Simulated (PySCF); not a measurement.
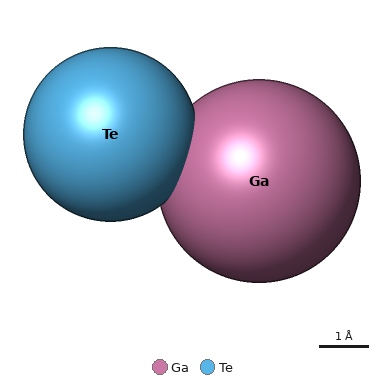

A diatomic species, drawn at its r2SCAN/3-21G (UKS) bond length. The species has charge +1 and is a spin triplet. Singly occupied orbitals: π↑↑. Program: PySCF 2.14.0; non-relativistic.

Give the equilibrium distance, the harmonic wavenumber and the dissociation energy to ground-configuration atoms with HF/3-21G (UHF); MP2/3-21G (UHF); PBE/3-21G (UKS); TPSSh/3-21G (UKS); r2SCAN/3-21G (UKS).

The species is GaTe⁺.

```json
{"level": "HF/3-21G (UHF)", "r_e (Å)": "3.550", "ω_e (cm⁻¹)": "73", "D_e (eV)": "0.49"}
{"level": "MP2/3-21G (UHF)", "r_e (Å)": "3.503", "ω_e (cm⁻¹)": "78", "D_e (eV)": "0.56"}
{"level": "PBE/3-21G (UKS)", "r_e (Å)": "3.249", "ω_e (cm⁻¹)": "106", "D_e (eV)": "0.99"}
{"level": "TPSSh/3-21G (UKS)", "r_e (Å)": "3.278", "ω_e (cm⁻¹)": "102", "D_e (eV)": "0.88"}
{"level": "r2SCAN/3-21G (UKS)", "r_e (Å)": "3.255", "ω_e (cm⁻¹)": "105", "D_e (eV)": "0.89"}
```
